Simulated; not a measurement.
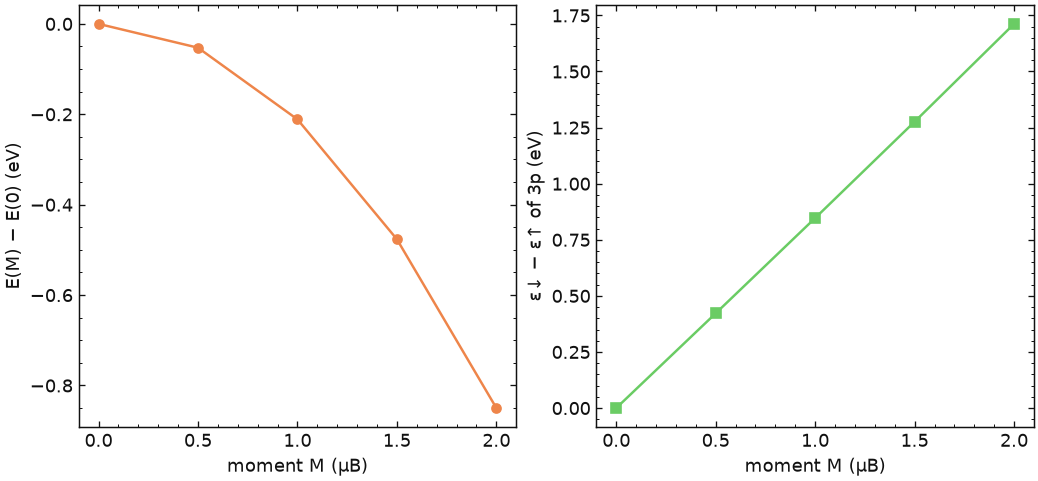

For S in [Ne] 3s2 3p4, the spin moment of the 3p shell is fixed at a series of values. Computed with the in-house radial solver: scalar-relativistic Kohn-Sham, PBE, spin-polarised, spherical densities, finite nucleus. The plot shows the energy and the exchange splitting.

Question: Describe both curves.

Answer: The energy falls with the moment, to −0.850 eV at M = 2 μB, the largest moment run, in line with Hund's first rule (at fractional spins the functional's fractional-spin error adds to the fall). A fit E = −I M²/4 gives an exchange integral I of about 0.85 eV, and the exchange splitting grows nearly in proportion to M, to 1.71 eV (0.86 eV per μB).

Cost: 5 timed runs behind this needed 0.1 to 0.13 s of wall time each (median 0.12 s), on one thread (processor not recorded).
